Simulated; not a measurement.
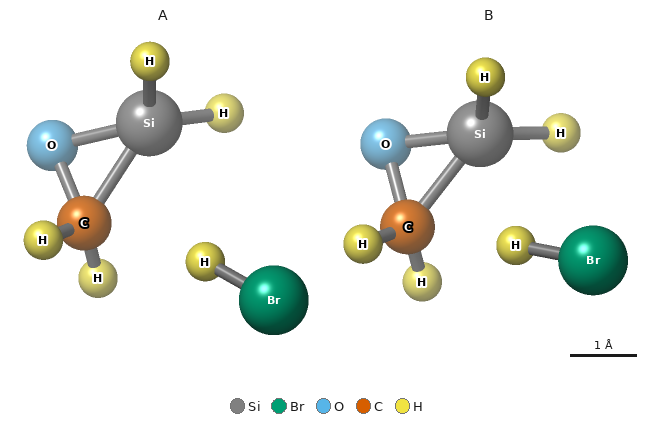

Two geometries of CH₅BrOSi (started from a transition state, displaced along its imaginary mode), drawn at one scale. One is the start of a relaxation, the other its converged end. Style: ball-and-stick. Shown at a tilt.

The calculation used RKS PBE0-D4/def2-TZVP. Set-up: force threshold 0.005 eV/Å; at most 200 steps.

Which of the two is the end point?

Structure A is the relaxed one. Over 12 accepted moves (13 points after the start) the energy falls by 7.22 kcal/mol. The largest force component goes from 1.9 to 0.0039 eV/Å. The line search rejected the trial step at point 10 of the run, counted from 0. The atom that moves furthest after the best rigid fit is the Br atom (0.69 Å). Largest moves by element: Br 0.69 Å, H 0.42 Å, Si 0.22 Å, O 0.14 Å, C 0.07 Å. Among the contacts that change: Br–Si 3.066 → 3.902 Å, H–Si 2.007 → 2.615 Å, O–Si 1.617 → 1.658 Å, Br–H 1.404 → 1.439 Å. Bond angles that change, for instance: Si–C–H 119.8° → 121.9°, O–C–H 115.0° → 112.9°. The run took 46 s on 4 threads of Arm Neoverse V1, with other jobs on the host.
